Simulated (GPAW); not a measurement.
**Dielectric function and optical constants of AlN**

Wanted: where AlN starts to absorb, how strongly, and its refractive index.

Program: GPAW 26.7.0. Level of theory: DFT, LDA, plane-wave PAW (GPAW data sets), scalar-relativistic, RPA, optical limit. Results are calculated unless marked as measured.

### 1. Starting point

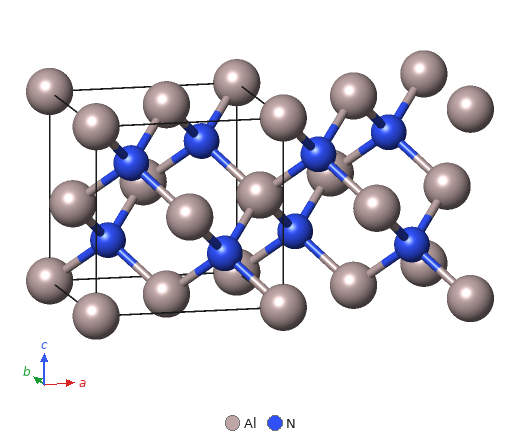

The cell as given, slightly off an axis (aluminium light grey, nitrogen blue). 2×1×1 cells are drawn. This picture shows the conventional cell, with its axes. Bonds to atoms that aren't drawn are left out. Some periodic images of atoms are drawn too.

### 2. Ground state

The self-consistent density comes first; it also tells whether there is a gap, which decides the occupations and the need for a Drude term.

This step: DFT, LDA, plane-wave PAW (GPAW data sets), scalar-relativistic, ground state (GPAW 26.7.0).

The input, gs.py:

```python
from ase import Atoms
from ase.dft.bandgap import bandgap
from gpaw import GPAW, PW, FermiDirac

atoms = Atoms(['Al', 'N'],
              cell=[[0.000000000000, 2.183993559600, 2.183993559600],
                    [2.183993559600, 0.000000000000, 2.183993559600],
                    [2.183993559600, 2.183993559600, 0.000000000000]],
              scaled_positions=[[0.000000000000, 0.000000000000, 0.000000000000],
                                [0.250000000000, 0.250000000000, 0.250000000000]],
              pbc=[True, True, True])
atoms.calc = GPAW(mode=PW(500), xc='LDA', kpts={'size': (9, 9, 9), 'gamma': True},
                  occupations=FermiDirac(0.05), maxiter=150, txt='gs.txt')
print('energy (eV)', atoms.get_potential_energy())
print('Fermi level (eV)', atoms.calc.get_fermi_level())
print('valence electrons', atoms.calc.get_number_of_electrons())
print('gap (eV)', bandgap(atoms.calc, output=None)[0])
print('direct gap (eV)', bandgap(atoms.calc, direct=True, output=None)[0])
atoms.calc.write('gs.gpw')
```

Launch:

```sh
> OMP_NUM_THREADS=1 python gs.py
```

Numbers of over 12 decimals in the logs are rounded to 6 here.

What it wrote:

```text
__  _  _
 | _ |_)|_||  |
 |__||  | ||/\| - 26.7.0

Versions:
  Python: 3.12.14
  ASE:    3.29.0
  Numpy:  2.5.5
  Scipy:  1.18.1
  Libxc:  7.0.0

Input parameters:
  mode=PW(ecut=500.0),
  kpts=MonkhorstPack(size=(9, 9, 9), gamma=True),
  maxiter=150,
  occupations=Occupations(name='fermi-dirac', width=0.05, fixmagmom=False),
  xc=XC(name='LDA')

Diagonalizing LCAO Hamiltonian
Converting LCAO to pw mode

           N
       Al

Atoms  # Å, Bohr magnetons
|   | symbol |        x |        y |        z |    initial magnetic moments |
| 0 |     Al | 0.000000 | 0.000000 | 0.000000 | ( 0.0000,  0.0000,  0.0000) |
| 1 |      N | 1.091997 | 1.091997 | 1.091997 | ( 0.0000,  0.0000,  0.0000) |

Unit cell  # Å
| periodic |        x |        y |        z |  lengths |    angles |
|      yes | 0.000000 | 2.183994 | 2.183994 | 3.088633 | 60.000000 |
|      yes | 2.183994 | 0.000000 | 2.183994 | 3.088633 | 60.000000 |
|      yes | 2.183994 | 2.183994 | 0.000000 | 3.088633 | 60.000000 |

Number of symmetries: 24
Symmetry operations  # r_c * U_cc + t_c -> r_c
|    | kind |            matrix            |
|  0 |  E   |  1, 0, 0,  0, 1, 0,  0, 0, 1 |
|  1 |  σ   |  1, 0, 0,  0, 0, 1,  0, 1, 0 |
|  2 |  σ   |  1, 0,-1,  0, 1,-1,  0, 0,-1 |
|  3 |  C3  |  1, 0,-1,  0, 0,-1,  0, 1,-1 |
|  4 |  C3  |  1,-1, 0,  0,-1, 1,  0,-1, 0 |
|  5 |  σ   |  1,-1, 0,  0,-1, 0,  0,-1, 1 |
|  6 |  σ   |  0, 1, 0,  1, 0, 0,  0, 0, 1 |
|  7 |  C3  |  0, 1, 0,  0, 0, 1,  1, 0, 0 |
|  8 |  C2  |  0, 1,-1,  1, 0,-1,  0, 0,-1 |
|  9 |  S4  |  0, 1,-1,  0, 0,-1,  1, 0,-1 |
| 10 |  C3  |  0, 0, 1,  1, 0, 0,  0, 1, 0 |
| 11 |  σ   |  0, 0, 1,  0, 1, 0,  1, 0, 0 |
| 12 |  S4  |  0, 0,-1,  1, 0,-1,  0, 1,-1 |
| 13 |  C3  |  0, 0,-1,  0, 1,-1,  1, 0,-1 |
| 14 |  S4  |  0,-1, 1,  1,-1, 0,  0,-1, 0 |
| 15 |  C2  |  0,-1, 1,  0,-1, 0,  1,-1, 0 |
| 16 |  C3  |  0,-1, 0,  1,-1, 0,  0,-1, 1 |
| 17 |  S4  |  0,-1, 0,  0,-1, 1,  1,-1, 0 |
| 18 |  S4  | -1, 1, 0, -1, 0, 1, -1, 0, 0 |
| 19 |  C3  | -1, 1, 0, -1, 0, 0, -1, 0, 1 |
| 20 |  C3  | -1, 0, 1, -1, 1, 0, -1, 0, 0 |
| 21 |  S4  | -1, 0, 1, -1, 0, 0, -1, 1, 0 |
| 22 |  σ   | -1, 0, 0, -1, 1, 0, -1, 0, 1 |
| 23 |  C2  | -1, 0, 0, -1, 0, 1, -1, 1, 0 |

BZ-sampling:
  Number of BZ points: 729
  Number of IBZ points: 35

  Monkhorst-Pack size: [9, 9, 9]
  Monkhorst-Pack shift: [0, 0, 0]

K-points  # in reciprocal-cell coordinates
|     |                                coordinates |     weight |
|   0 | (  0.00000000,   0.00000000,   0.00000000) | 0.00137174 |
|   1 | (  0.11111111,   0.11111111,   0.00000000) | 0.00823045 |
|   2 | (  0.11111111,   0.11111111,   0.11111111) | 0.01097394 |
|   3 | (  0.22222222,   0.11111111,   0.11111111) | 0.01646091 |
|   4 | (  0.22222222,   0.22222222,   0.00000000) | 0.00823045 |
|   5 | (  0.22222222,   0.22222222,   0.11111111) | 0.03292181 |
|   6 | (  0.22222222,   0.22222222,   0.22222222) | 0.01097394 |
|   7 | (  0.33333333,   0.22222222,   0.11111111) | 0.03292181 |
|   8 | (  0.33333333,   0.22222222,   0.22222222) | 0.03292181 |
|   9 | (  0.33333333,   0.33333333,  -0.33333333) | 0.01646091 |
| ... |                                            |            |
|  34 | (  0.44444444,   0.44444444,   0.44444444) | 0.01097394 |

Plane wave coefficients: 540
Cutoff: 500.0 eV

Spin-components: 1 (collinear spins)
Bands:           8
Projectors:      10
Spin-degeneracy: 2
Datatype:        complex128

Parallelization:
  kpt:    1
  domain: 1
  band:   1

Density:
  Valence electrons: 8.0
  Components: 1
  Grid points: [16 16 16]
  Charge: 0.0  # |e|

Potential:
  Grid points: [16 16 16]

species:
  Al:
    name:    Aluminium
    id:
    Z:       13.0
    valence: 3
    core:    10
    charge:  0.0  # [|e|]
    compensation charges:
      type: gauss
      rc: 0.34  # [Å]
      lmax: 2
    cutoffs:
      filter: 1.91  # [Å]
      core: 2.36  # [Å]
    projectors
    | kind |    occ | energy [eV] | rcut [Å] |
    |   3s |  2.000 |      -7.830 |    1.085 |
    |   3p |  1.000 |      -2.783 |    1.085 |
    |    s |        |      19.382 |    1.085 |
    |    p |        |      24.428 |    1.085 |
    |    d |        |       0.000 |    1.085 |

    Using partial waves for Al as LCAO basis

  N:
    name:    Nitrogen
    id:
    Z:       7.0
    valence: 5
    core:    2
    charge:  0.0  # [|e|]
    compensation charges:
      type: gauss
      rc: 0.18  # [Å]
      lmax: 2
    cutoffs:
      filter: 1.11  # [Å]
      core: 0.96  # [Å]
    projectors
    | kind |    occ | energy [eV] | rcut [Å] |
    |   2s |  2.000 |     -18.420 |    0.603 |
    |   2p |  3.000 |      -7.237 |    0.529 |
    |    s |        |       8.791 |    0.603 |
    |    p |        |      19.974 |    0.529 |
    |    d |        |       0.000 |    0.577 |

    Using partial waves for N as LCAO basis

Reference energy: -8049.295751  # eV

eigensolver:
  PPCG
  Converge bands: occupied
  niter=2

density mixing:
  MSR1-Mixer
  Pratt-step length: 0.05
  Maximum mixing coefficient: 0.75
  Old densities: 10
  SVD Regularization: 0.005
  Good broyden scale: 1.0
  Trust region scale: 1.0
  Backstep threshold: 4.0
  History deletion threshold: 6.0
  Fourier metric: weight=20.0, sigma=0.015

occupation numbers:
  Fermi-Dirac:
    width: 0.0500  # eV

poisson solver:
  ecut: 4000.0  # eV

xc functional:
  name: None

convergence criteria:
- Maximum [total energy] change in last 3 cyles: 0.0005 eV / valence electron
- Maximum integral of absolute [dens]ity change: 0.0001 electrons / valence electron
- Maximum integral of absolute [eigenst]ate change: 4e-08 eV^2 / valence electron
maximum number of iterations: 150

SCF iterations
|iter     |      energy | eigst |  dens |
|iter:   1||  -17.683200 | -0.27 |       |
|iter:   2||  -17.204339 | -2.01 | -0.56 |
|iter:   3||  -15.765880 | -0.68 | -0.61 |
|iter:   4||  -15.752383 | -2.93 | -1.26 |
|iter:   5||  -15.749896 | -3.55 | -1.58 |
|iter:   6||  -15.749932c| -5.71 | -2.76 |
|iter:   7||  -15.749940c| -6.51 | -3.15 |
|iter:   8||  -15.749940c| -7.52c| -4.43c|

Converged in 8 steps
SCF loop duration: 1.950 s (0.244 s/step)
Energy contributions relative to reference atoms: (reference = -8049.295751)

Energy contributions:
  Kinetic:          14.345976
  Coulomb:         -11.551243
  Zero:             -0.073559
  External:          0.000000
  Xc:              -18.471113
  Entropy:          -0.000000
  Spinorbit:         0.000000
  ----------------------------
  Free energy:     -15.749940
  Extrapolated:    -15.749940

dipole moment: (-8.682594, -8.682594, -8.682594)  # |e|*Ang

Fermi level: 6.729
Eigenvalues  # (at kpt = [0.000, 0.000, 0.000])
| band index |      eig [eV] | occ [0-2] |
|          0 |        -9.210 |     2.000 |
|          1 |         5.722 |     2.000 |
|          2 |         5.722 |     2.000 |
|          3 |         5.722 |     2.000 |
|          4 |         9.896 |     0.000 |
|          5 |        18.055 |     0.000 |
|          6 |        18.055 |     0.000 |
|          7 |        18.055 |     0.000 |

Gap: 3.392 eV
Transition (v -> c):
  (s=0, k=0, n=3, [0.00, 0.00, 0.00]) -> (s=0, k=30, n=4, [0.44, 0.44, 0.00])
Direct/indirect transitions are different
Direct gap: 4.173 eV
Transition at: (s=0, k=0, n=3, [0.00, 0.00, 0.00])

--- standard output ---
energy (eV) -15.749940
Fermi level (eV) 6.728586
valence electrons 8.0
gap (eV) 3.391886
direct gap (eV) 4.173131
```

Wall time 3.5 s (1 thread of Arm Neoverse V1, shared host); peak memory 0.12 GiB.

Read-outs, printed or worked out from the files:

* energy: -15.75 eV
* Fermi energy: 6.729 eV
* gap on the k-mesh: 3.392 eV
* direct gap on the mesh: 4.173 eV
* electrons: 8

There is a gap, 3.39 eV on this mesh (points off the mesh can give less), so no carriers' term is needed.

### 3. Bands for the response

At the fixed density, many empty bands are solved on the mesh of the response, since the spectrum sums over them.

This step: DFT, LDA, plane-wave PAW (GPAW data sets), scalar-relativistic, bands at fixed density (GPAW 26.7.0).

The input, nscf.py:

```python
from ase.dft.bandgap import bandgap
from gpaw import GPAW, FermiDirac

calc = GPAW('gs.gpw').fixed_density(kpts={'size': (14, 14, 14), 'gamma': True}, nbands=28, convergence={'bands': 22},
                                    occupations=FermiDirac(0.001), txt='nscf.txt')
print('gap (eV)', bandgap(calc, output=None)[0])
print('direct gap (eV)', bandgap(calc, direct=True, output=None)[0])
print('top band over the Fermi level (eV)', min(calc.get_eigenvalues(kpt=k)[21] for k in range(len(calc.get_ibz_k_points()))) - calc.get_fermi_level())
calc.write('full.gpw', mode='all')
```

Launch:

```sh
> OMP_NUM_THREADS=1 python nscf.py
```

What it wrote:

```text
Diagonalizing LCAO Hamiltonian
Converting LCAO to pw mode
convergence criteria:
- Maximum integral of absolute [eigenst]ate change: 4e-08 eV^2 / valence electron
maximum number of iterations: 150

SCF iterations
|iter     |      energy | eigst |  dens |
|iter:   1||             | +3.37 |       |
|iter:   2||             | +1.66 |       |
|iter:   3||             | -0.74 |       |
|iter:   4||             | -2.41 |       |
|iter:   5||             | -4.34 |       |
|iter:   6||             | -5.84 |       |
|iter:   7||             | -6.95 |       |
|iter:   8||             | -8.01c|       |
SCF steps: 8
  __  _  _
 | _ |_)|_||  |
 |__||  | ||/\| - 26.7.0

Versions:
  Python: 3.12.14
  ASE:    3.29.0
  Numpy:  2.5.5
  Scipy:  1.18.1
  Libxc:  7.0.0

Input parameters:
  mode=PW(ecut=500.0),
  convergence={'bands': 22},
  gpts=array([16, 16, 16]),
  kpts=MonkhorstPack(size=(14, 14, 14), gamma=True),
  maxiter=150,
  nbands=28,
  occupations=Occupations(name='fermi-dirac', width=0.001, fixmagmom=False),
  parallel={},
  xc=XC(name='LDA')

--- standard output ---
gap (eV) 3.207136
direct gap (eV) 4.173131
top band over the Fermi level (eV) 40.737726
```

Elapsed: 19 s, on 1 thread; peak memory 0.16 GiB.

This step gave:

| Property | Result |
| --- | --- |
| gap on the k-mesh | 3.207 eV |

(Part 1 of 2 ends here.)

[Machine, clock and banner lines and Python warnings are left out of the logs.]

[Logs are printed without paths, hosts, clocks, repeated set-up lines and the standing remarks that a program may print on its own settings, such as how far it seeks lower states.]

[Hosts, paths, dates, database ids (printed as entryN), source tags and the programs' standing remarks are cut or masked in the printed files.]
